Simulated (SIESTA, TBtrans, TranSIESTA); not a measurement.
# Transport through 5 layers of Pt in Au(100), on the host's in-plane sites (relaxed at zero bias, lead layers held)

A study of how the conductance of 5 layers of Pt in Au(100), on the host's in-plane sites (relaxed at zero bias, lead layers held) changes with the level of theory. The current runs along the third cell vector; the first and last atoms are layers of the leads.

Program: SIESTA 5.4.2, TranSIESTA 5.4.2 and TBtrans 5.4.2. Level of theory: PBE, numerical atomic orbitals (DZP), PseudoDojo norm-conserving files converted to PSML; other levels are named step by step, in the first sound run; inputs show where later runs differ. Results are calculated unless marked as measured.

### 1. Set-up

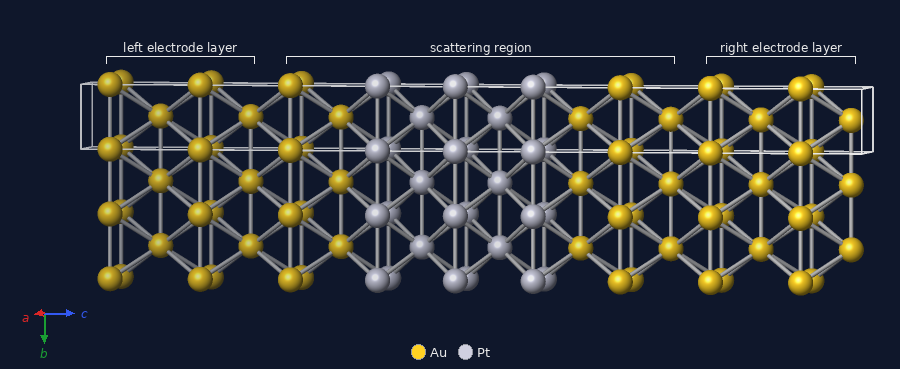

The cell as given, from the side, with the c axis across the page (gold yellow, platinum light grey). 1×3×1 cells are drawn. Some periodic images of atoms are drawn too.

The cell holds 18 atoms: 13 Au and 5 Pt. Cell: a = 2.949 Å, b = 2.949 Å, c = 36.101 Å, α = 90.0°, β = 90.0°, γ = 90.0°. Regions: left electrode layer, 4 atoms (4 Au); scattering region, 10 atoms (5 Au and 5 Pt); right electrode layer, 4 atoms (4 Au). The structure's axis is c.

### 2. Relaxation with the leads held

Contact distances set the coupling to the leads, so they are relaxed before any transport step; the lead layers are held so that they stay copies of the electrode cell.

File RELAX.fdf:

```
SystemLabel RELAX
NumberOfAtoms 18
NumberOfSpecies 2
%block ChemicalSpeciesLabel
  1 79 Au
  2 78 Pt
%endblock ChemicalSpeciesLabel
LatticeConstant 1.0 Ang
%block LatticeVectors
  2.948635 0.000000 0.000000
  0.000000 2.948635 0.000000
  0.000000 0.000000 36.100792
%endblock LatticeVectors
AtomicCoordinatesFormat Ang
%block AtomicCoordinatesAndAtomicSpecies
  0.000000 0.000000 1.042500 1
  1.474318 1.474318 3.127500 1
  0.000000 0.000000 5.212500 1
  1.474318 1.474318 7.297500 1
  0.000000 0.000000 9.382500 1
  1.474318 1.474318 11.467500 1
  0.000000 0.000000 13.409579 2
  1.474318 1.474318 15.208738 2
  0.000000 0.000000 17.007896 2
  1.474318 1.474318 18.807055 2
  0.000000 0.000000 20.606213 2
  1.474318 1.474318 22.548292 1
  0.000000 0.000000 24.633292 1
  1.474318 1.474318 26.718292 1
  0.000000 0.000000 28.803292 1
  1.474318 1.474318 30.888292 1
  0.000000 0.000000 32.973292 1
  1.474318 1.474318 35.058292 1
%endblock AtomicCoordinatesAndAtomicSpecies
XC.Functional GGA
XC.Authors PBE
PAO.BasisSize DZP
PAO.EnergyShift 0.01 Ry
PAO.SplitNorm 0.15
Mesh.Cutoff 300 Ry
ElectronicTemperature 800 K
Spin non-polarized
MaxSCFIterations 100
SCF.MustConverge false
SCF.DM.Tolerance 0.0002
SCF.H.Tolerance 0.002 eV
SCF.Mixer.Method Pulay
SCF.Mixer.Weight 0.05
SCF.Mixer.History 10
WriteMullikenPop 1
%block kgrid.MonkhorstPack
  10 0 0 0.0
  0 10 0 0.0
  0 0 2 0.0
%endblock kgrid.MonkhorstPack
Diag.ParallelOverK true
MD.TypeOfRun Broyden
MD.Steps 40
MD.MaxForceTol 0.05 eV/Ang
MD.MaxDispl 0.15 Ang
Geometry.Must.Converge false
WriteForces true
WriteMDXmol true
%block Geometry.Constraints
  atom [1 -- 4]
  atom [15 -- 18]
%endblock Geometry.Constraints
```

The run is started by

```sh
> OMP_NUM_THREADS=1 mpirun -n 4 siesta RELAX.fdf > relax.out
```

The log of the run:

```text
[set-up: chosen lines alone; mixer, timer, moment and ruler lines and repeats of a warning are left out throughout]
                           *  WELCOME TO SIESTA  *
reinit: Reading from file RELAX.fdf
reinit: System Label: RELAX
Semicore shell(s) with  8 electrons included in the valence for Au
Semicore shell(s) with  8 electrons included in the valence for Pt
%block PAO.Basis                 # Define Basis set
# WARNING: This information might be incomplete!
Au                    5                    # Species label, number of l-shells
 n=5   0   1                         # n, l, Nzeta
   2.437
   1.000
 n=6   0   2                         # n, l, Nzeta
   6.130      4.444
   1.000      1.000
 n=5   1   1                         # n, l, Nzeta
   2.867
   1.000
 n=6   1   1                         # n, l, Nzeta
   6.130
   1.000
 n=5   2   2                         # n, l, Nzeta
   4.668      3.122
   1.000      1.000
Pt                    5                    # Species label, number of l-shells
 n=5   0   1                         # n, l, Nzeta
   2.496
   1.000
 n=6   0   2                         # n, l, Nzeta
   6.393      4.658
   1.000      1.000
 n=5   1   1                         # n, l, Nzeta
   2.949
   1.000
 n=6   1   1                         # n, l, Nzeta
   6.393
   1.000
 n=5   2   2                         # n, l, Nzeta
   4.859      3.270
   1.000      1.000
%endblock PAO.Basis
siesta: System type = bulk
initatomlists: Number of atoms, orbitals, and projectors:     18   342   485
redata: Spin configuration                          = none
redata: Mesh Cutoff                                 =   300.0000 Ry
redata: Max. number of SCF Iter                     =      100
Total number of electrons:   337.000000
siesta: k-grid: Number of k-points = 116
  [ 1 -- 4 ]
  [ 15 -- 18 ]
                        Begin Broyden opt. move =      0
Attempting to read DM from file... Failed...
InitMesh: MESH = 32 x 32 x 384 = 393216
InitMesh: Mesh cutoff (required, used) =   300.000   312.702 Ry
[...]
iscf     Eharris(eV)        E_KS(eV)     FreeEng(eV)     dDmax    Ef(eV) dHmax(eV)
   scf:    1   -69927.020840   -70081.209337   -70081.362592  1.762632  0.465108 54.926993
   scf:    2   -60521.919897   -67128.071972   -67128.233084  2.696722  1.389191546.031566
   scf:    3   -70277.357887   -70127.483847   -70127.674404  2.767229  0.252342 22.302885
   scf:    4   -70139.570714   -70136.403204   -70136.584074  0.125509  0.014704 13.653592
   scf:    5   -70157.763652   -70155.161659   -70155.330600  0.450844 -1.097444 31.985032
   scf:    6   -70177.106795   -70169.679120   -70169.846271  0.189263 -1.557549 11.965441
   scf:    7   -70170.316255   -70170.313045   -70170.481044  0.023134 -1.586441  9.750328
   scf:    8   -70171.347885   -70171.340770   -70171.511470  0.038999 -1.642765  0.838147
   scf:    9   -70171.349849   -70171.358055   -70171.529669  0.015033 -1.655302  1.065502
   scf:   10   -70171.380164   -70171.379924   -70171.553006  0.020861 -1.673400  0.557472
   scf:   11   -70171.382482   -70171.388286   -70171.561798  0.010184 -1.677330  0.437103
   scf:   12   -70171.389052   -70171.390710   -70171.565754  0.009828 -1.696863  0.409468
[... 107 or more further cycles, with the geometry moves between them ...]
   scf:    4   -70173.137609   -70170.913090   -70171.093362  0.055709 -1.751565  6.886591
   scf:    5   -70171.207687   -70171.126266   -70171.306660  0.007239 -1.749161  5.467103
   scf:    6   -70171.461515   -70171.319817   -70171.500467  0.005987 -1.743563  3.153359
   scf:    7   -70171.413241   -70171.371140   -70171.551887  0.002718 -1.741080  2.180660
   scf:    8   -70171.408414   -70171.391069   -70171.571842  0.001825 -1.739597  1.690156
   scf:    9   -70171.427289   -70171.412775   -70171.593597  0.002940 -1.737069  0.852944
   scf:   10   -70171.421056   -70171.417564   -70171.598415  0.001127 -1.735890  0.477532
mix: Pulay -- inversion failed, > SVD [rank/size] 3 / 9
   scf:   11   -70171.420650   -70171.419720   -70171.600597  0.001097 -1.734856  0.127482
   scf:   12   -70171.419973   -70171.419957   -70171.600803  0.001131 -1.733704  0.017825
   scf:   13   -70171.419930   -70171.419952   -70171.600810  0.000230 -1.733645  0.016862
   scf:   14   -70171.419966   -70171.419960   -70171.600813  0.000093 -1.733598  0.003067
   scf:   15   -70171.419963   -70171.419962   -70171.600813  0.000022 -1.733589  0.000912
SCF Convergence by DM+H criterion
max |DM_out - DM_in|         :     0.0000224177
max |H_out - H_in|      (eV) :     0.0009118863
SCF cycle converged after 15 iterations
[...]
siesta: E_KS(eV) =           -70171.4200
[...]
Max    0.029291    constrained
[...]
outcoor: Relaxed atomic coordinates (Ang):
[...]
siesta: Final energy (eV):
siesta:  Band Struct. =  -11051.675682
siesta:       Kinetic =   20081.491373
siesta:       Hartree =   13097.244092
siesta:         Edftu =       0.000000
siesta:       Eso     =       0.000000
siesta:    Ext. field =       0.000000
siesta:         Exch. =  -11706.497967
siesta:         Corr. =    -732.323149
siesta:     Bulk bias =       0.000000
siesta:   Exch.-corr. =  -12438.821116
siesta:  Ion-electron =  -48404.719044
siesta:       Ion-ion =  -42506.615267
siesta:       Ekinion =       0.000000
siesta: D3 dispersion =       0.000000
siesta:         Total =  -70171.419962
siesta:         Fermi =      -1.733589
siesta: Atomic forces (eV/Ang):
siesta:      1    0.000001    0.000001   -0.009366
siesta:      2   -0.000224   -0.000224    0.009272
siesta:      3    0.000001    0.000001   -0.001023
siesta:      4   -0.000000   -0.000000   -0.125545
siesta:      5   -0.000000    0.000000    0.002675
siesta:      6    0.000000    0.000000    0.008808
siesta:      7   -0.000001   -0.000001   -0.011084
siesta:      8    0.000001    0.000001   -0.003610
siesta:      9   -0.000001   -0.000001   -0.006715
siesta:     10    0.000000    0.000000    0.017582
siesta:     11    0.000000    0.000000   -0.010658
siesta:     12   -0.000000   -0.000000    0.029291
siesta:     13   -0.000000    0.000000    0.025960
siesta:     14    0.000001    0.000000    0.020878
siesta:     15    0.000001    0.000001    0.060598
siesta:     16   -0.000001   -0.000001    0.000397
siesta:     17    0.000001    0.000001    0.000382
siesta:     18   -0.000000   -0.000000    0.000207
siesta: ----------------------------------------
siesta:    Tot   -0.000219   -0.000219    0.008050
[...]
WARNING: BASIS_ENTHALPY and BASIS_HARRIS_ENTHALPY files are deprecated. They will be removed in future releases.
[...]
Mulliken Atomic Populations:
Atom #   charge [q] valence [e]  Species
     1     0.000053   18.999947  Au
     2     0.000224   18.999776  Au
     3     0.001471   18.998529  Au
     4     0.001141   18.998859  Au
     5     0.004027   18.995973  Au
     6     0.050917   18.949083  Au
     7    -0.044028   18.044028  Pt
     8    -0.013615   18.013615  Pt
     9    -0.000284   18.000284  Pt
    10    -0.013294   18.013294  Pt
    11    -0.044617   18.044617  Pt
    12     0.050763   18.949237  Au
    13     0.005769   18.994231  Au
    14     0.000455   18.999545  Au
    15     0.000300   18.999700  Au
    16     0.000827   18.999173  Au
    17     0.000083   18.999917  Au
    18    -0.000191   19.000191  Au
--------------------
 Total     0.000000
[...]
Job completed
Job completed
```

The job ended after 12 min (4 MPI ranks of Arm Neoverse V1, shared host; peak memory 0.93 GiB).

Relaxation path:

```
step  energy less that of the first step (eV)
   1                                   0.0000
   2                                  -0.0056
   3                                  -0.0145
   4                                  -0.0174
   5                                  -0.0181
   6                                  -0.0217
   7                                  -0.0218
```

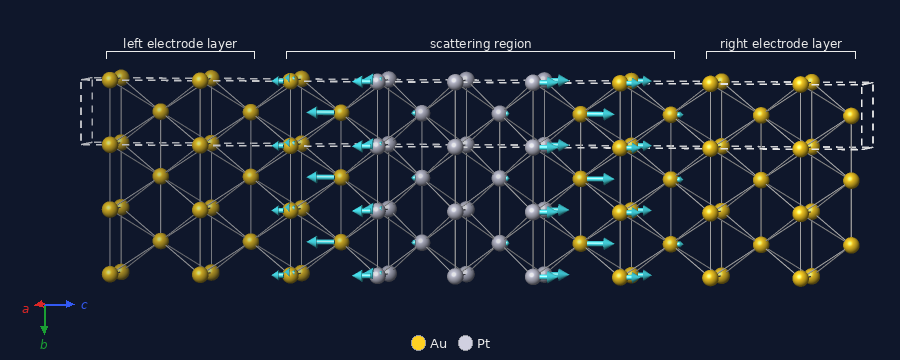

Displacements in the relaxation, exaggerated; the longest in the cell stands for 0.07 Å. 1×3×1 cells are drawn. Some periodic images of atoms are drawn too.

The atoms that moved most (Å):

```
atom     dx     dy      dz  length
 Au6  0.000  0.000  -0.067   0.067
Au12  0.000  0.000   0.065   0.065
 Pt7  0.000  0.000  -0.045   0.045
Pt11  0.000  0.000   0.044   0.044
Au13  0.000  0.000   0.033   0.033
 Au5  0.000  0.000  -0.030   0.030
Au14  0.000  0.000   0.014   0.014
 Pt8  0.000  0.000  -0.010   0.010
```

Final coordinates:

```cif
data_structure
_symmetry_space_group_name_H-M 'P 1'
_symmetry_Int_Tables_number 1
_cell_length_a 2.9486
_cell_length_b 2.9486
_cell_length_c 36.1008
_cell_angle_alpha 90.000
_cell_angle_beta 90.000
_cell_angle_gamma 90.000
_cell_volume 313.88
loop_
_atom_site_label
_atom_site_type_symbol
_atom_site_fract_x
_atom_site_fract_y
_atom_site_fract_z
_atom_site_occupancy
Au1 Au 0.00000 0.00000 0.02888 1
Au2 Au 0.50000 0.50000 0.08663 1
Au3 Au 0.00000 0.00000 0.14439 1
Au4 Au 0.50000 0.50000 0.20214 1
Au5 Au 0.00000 0.00000 0.25908 1
Au6 Au 0.50000 0.50000 0.31579 1
Pt7 Pt 0.00000 0.00000 0.37019 1
Pt8 Pt 0.50000 0.50000 0.42101 1
Pt9 Pt 0.00000 0.00000 0.47108 1
Pt10 Pt 0.50000 0.50000 0.52116 1
Pt11 Pt 0.00000 0.00000 0.57203 1
Au12 Au 0.50000 0.50000 0.62640 1
Au13 Au 0.00000 0.00000 0.68326 1
Au14 Au 0.50000 0.50000 0.74049 1
Au15 Au 0.00000 0.00000 0.79786 1
Au16 Au 0.50000 0.50000 0.85561 1
Au17 Au 0.00000 0.00000 0.91337 1
Au18 Au 0.50000 0.50000 0.97112 1
```

This step gave:

| Quantity | Value |
| --- | --- |
| free energy | -70171.6008 eV |
| Fermi energy | -1.734 eV |
| orbitals | 342 |
| largest force component on a free atom | 0.02929 eV/Å |
| geometry steps | 8 |

The path lists 7 of the run's 8 geometries; the energy of the last one is missing from the table. From the first geometry to the last the energy changes by -0.0221 eV.

### 3. Bulk run of the lead

This step: PBE, numerical atomic orbitals (DZP), PseudoDojo norm-conserving files converted to PSML; periodic bulk run (SIESTA 5.4.2).

System of this step: principal layer of the lead. The cell holds 4 atoms: 4 Au. Its edges and angles: a = 2.949 Å, b = 2.949 Å, c = 8.340 Å, α = 90.0°, β = 90.0°, γ = 90.0°. The structure's axis is c.

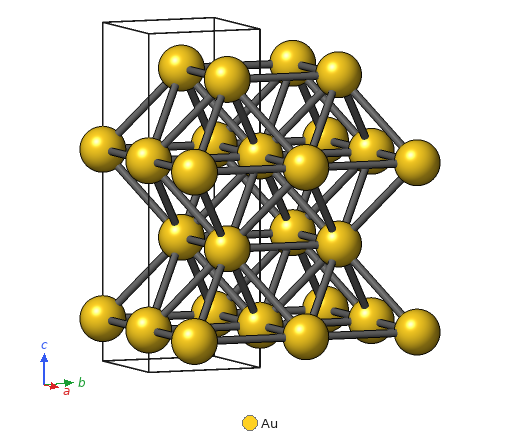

The cell of this step (gold yellow). 2×2×1 cells are drawn. Some periodic images of atoms are drawn too.

The half-infinite leads enter through self-energies, which come from the Hamiltonian of one bulk principal layer. This run also gives the lead's Fermi level, to which the junction is matched.

File ELEC.fdf:

```
SystemLabel ELEC
NumberOfAtoms 4
NumberOfSpecies 2
%block ChemicalSpeciesLabel
  1 79 Au
  2 78 Pt
%endblock ChemicalSpeciesLabel
LatticeConstant 1.0 Ang
%block LatticeVectors
  2.948635 0.000000 0.000000
  0.000000 2.948635 0.000000
  0.000000 0.000000 8.340000
%endblock LatticeVectors
AtomicCoordinatesFormat Ang
%block AtomicCoordinatesAndAtomicSpecies
  0.000000 0.000000 1.042500 1
  1.474318 1.474318 3.127500 1
  0.000000 0.000000 5.212500 1
  1.474318 1.474318 7.297500 1
%endblock AtomicCoordinatesAndAtomicSpecies
XC.Functional GGA
XC.Authors PBE
PAO.BasisSize DZP
PAO.EnergyShift 0.01 Ry
PAO.SplitNorm 0.15
Mesh.Cutoff 300 Ry
ElectronicTemperature 300 K
Spin non-polarized
MaxSCFIterations 200
SCF.MustConverge true
SCF.DM.Tolerance 0.0001
SCF.H.Tolerance 0.001 eV
SCF.Mixer.Method Pulay
SCF.Mixer.Weight 0.05
SCF.Mixer.History 10
WriteMullikenPop 1
%block kgrid.MonkhorstPack
  10 0 0 0.0
  0 10 0 0.0
  0 0 12 0.0
%endblock kgrid.MonkhorstPack
Diag.ParallelOverK true
TS.HS.Save true
TS.DE.Save true
```

The run is started by

```sh
> OMP_NUM_THREADS=1 mpirun -n 4 siesta ELEC.fdf > dzp.lead.out
```

The log of the run:

```text
[set-up: chosen lines alone; mixer, timer, moment and ruler lines and repeats of a warning are left out throughout]
                           *  WELCOME TO SIESTA  *
reinit: Reading from file ELEC.fdf
reinit: System Label: ELEC
Semicore shell(s) with  8 electrons included in the valence for Au
Semicore shell(s) with  8 electrons included in the valence for Pt
%block PAO.Basis                 # Define Basis set
# WARNING: This information might be incomplete!
Au                    5                    # Species label, number of l-shells
 n=5   0   1                         # n, l, Nzeta
   2.437
   1.000
 n=6   0   2                         # n, l, Nzeta
   6.130      4.444
   1.000      1.000
 n=5   1   1                         # n, l, Nzeta
   2.867
   1.000
 n=6   1   1                         # n, l, Nzeta
   6.130
   1.000
 n=5   2   2                         # n, l, Nzeta
   4.668      3.122
   1.000      1.000
Pt                    5                    # Species label, number of l-shells
 n=5   0   1                         # n, l, Nzeta
   2.496
   1.000
 n=6   0   2                         # n, l, Nzeta
   6.393      4.658
   1.000      1.000
 n=5   1   1                         # n, l, Nzeta
   2.949
   1.000
 n=6   1   1                         # n, l, Nzeta
   6.393
   1.000
 n=5   2   2                         # n, l, Nzeta
   4.859      3.270
   1.000      1.000
%endblock PAO.Basis
siesta: System type = bulk
initatomlists: Number of atoms, orbitals, and projectors:      4    76   100
redata: Spin configuration                          = none
redata: Mesh Cutoff                                 =   300.0000 Ry
redata: Max. number of SCF Iter                     =      200
Total number of electrons:    76.000000
siesta: k-grid: Number of k-points = 660
Attempting to read DM from file... Failed...
InitMesh: MESH = 32 x 32 x 90 = 92160
InitMesh: Mesh cutoff (required, used) =   300.000   321.851 Ry
[...]
iscf     Eharris(eV)        E_KS(eV)     FreeEng(eV)     dDmax    Ef(eV) dHmax(eV)
   scf:    1   -16092.784867   -16112.467434   -16112.471942  1.787945  0.631340 12.001559
   scf:    2   -16118.298302   -16115.436039   -16115.440260  0.102286  0.353362 10.620249
   scf:    3   -16130.434177   -16125.903196   -16125.906714  0.648263 -1.442355  0.136045
   scf:    4   -16125.871098   -16125.890259   -16125.893683  0.018762 -1.513485  0.258978
   scf:    5   -16125.912508   -16125.904945   -16125.908507  0.017784 -1.565467  0.027566
   scf:    6   -16125.903676   -16125.904481   -16125.908062  0.004289 -1.556071  0.050522
   scf:    7   -16125.905256   -16125.904973   -16125.908539  0.003198 -1.553857  0.006355
   scf:    8   -16125.904980   -16125.904977   -16125.908543  0.000300 -1.554951  0.000699
mix: Pulay -- inversion failed, > SVD [rank/size] 3 / 7
   scf:    9   -16125.904978   -16125.904977   -16125.908543  0.000038 -1.555093  0.000080
SCF Convergence by DM+H criterion
max |DM_out - DM_in|         :     0.0000380481
max |H_out - H_in|      (eV) :     0.0000799936
SCF cycle converged after 9 iterations
[...]
siesta: E_KS(eV) =           -16125.9050
[...]
Max    0.005074    constrained
[...]
siesta: Final energy (eV):
siesta:  Band Struct. =   -2503.349806
siesta:       Kinetic =    4621.134144
siesta:       Hartree =    2960.153385
siesta:         Edftu =       0.000000
siesta:       Eso     =       0.000000
siesta:    Ext. field =       0.000000
siesta:         Exch. =   -2668.231951
siesta:         Corr. =    -164.988900
siesta:     Bulk bias =       0.000000
siesta:   Exch.-corr. =   -2833.220852
siesta:  Ion-electron =  -11011.815154
siesta:       Ion-ion =   -9862.156501
siesta:       Ekinion =       0.000000
siesta: D3 dispersion =       0.000000
siesta:         Total =  -16125.904977
siesta:         Fermi =      -1.555093
[...]
WARNING: BASIS_ENTHALPY and BASIS_HARRIS_ENTHALPY files are deprecated. They will be removed in future releases.
[...]
Mulliken Atomic Populations:
Atom #   charge [q] valence [e]  Species
     1    -0.000000   19.000000  Au
     2     0.000000   19.000000  Au
     3    -0.000000   19.000000  Au
     4     0.000000   19.000000  Au
--------------------
 Total    -0.000000
[...]
Job completed
Job completed
```

Run time: 11 s. Hardware: 4 MPI ranks; peak memory 0.68 GiB.

This step gave:

```
free energy                                    : -16125.9085 eV
Fermi energy                                   : -1.555 eV
orbitals                                       : 76
largest coupling past the next principal layer : 0 eV
```

SIESTA lists orbital radii in bohr. The longest on the lead's atoms, 6.13 bohr, is 3.24 Å, so two such orbitals overlap up to 6.49 Å; the nearest atoms of layers two apart are 10.63 Å apart. The projectors of the pseudopotentials let the Hamiltonian reach a little farther than the overlap.

A principal layer may touch only the next one. The stored Hamiltonian has no element past the next layer.

(Continued in part 2 of 4.)

[Logs are printed without paths, hosts, clocks, repeated set-up lines and the standing remarks that a program may print on its own settings, such as how far it seeks lower states.]

[Hosts, paths, dates, database ids (printed as entryN), source tags and the programs' standing remarks are cut or masked in the printed files.]

[The hand estimate by Mott's formula is printed only where it lies within 25 % of the full integral.]
